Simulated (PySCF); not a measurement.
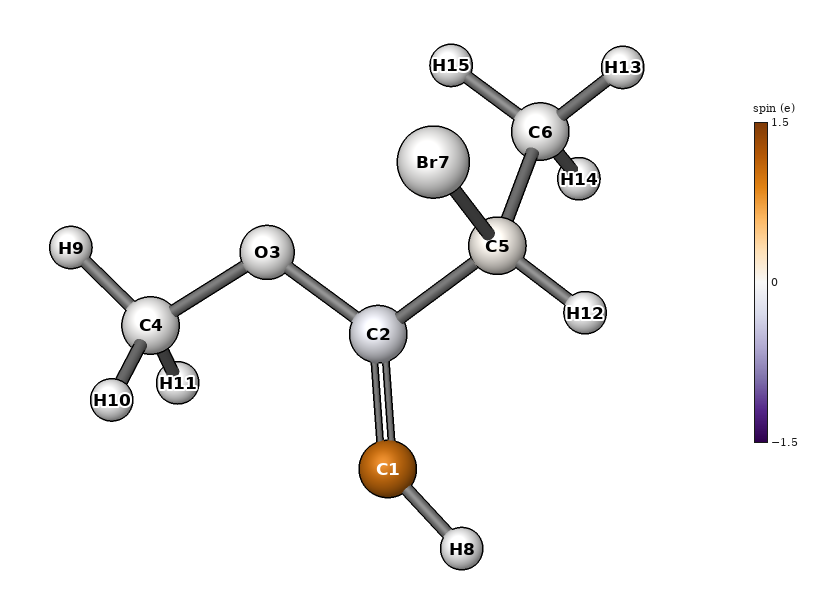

Atoms are coloured by their Mulliken spin populations. The species is neutral and a spin doublet. The computed structure is the end point of a GFN2-xTB optimisation. No frequency run is at hand to confirm it as a minimum. Properties computed with UKS B3LYP, def2-TZVP-core on Br, pcH-1 on C H O, non-relativistic (PySCF 2.14.0).

Question: Which atom carries the largest spin population?

Answer: C1 (1.05 e).

Question: Which atom has the lowest spin population?

Answer: C2 (−0.13 e); a negative value comes from spin polarisation.

Give the Mulliken spin populations atom by atom.

```
atom  value (e)
  C1       1.05
  C2      −0.13
  O3       0.01
  C4       0.01
  C5       0.05
  C6       0.00
 Br7       0.01
  H8       0.00
  H9       0.00
 H10       0.00
 H11       0.00
 H12       0.00
 H13       0.00
 H14       0.00
 H15       0.00
```

Mulliken values depend strongly on the basis set. The geometry is semi-empirical. Around Br such bond lengths and angles can be off by a tenth of an ångström or more and by several degrees, and values that hang on the shape move with them.

Run time: the PySCF run behind this (15 atoms in its input) took 2.8 min of wall time on one thread of Arm Neoverse V2, with a peak memory of 1.3 GiB. The host was shared with other jobs, which can slow a run.
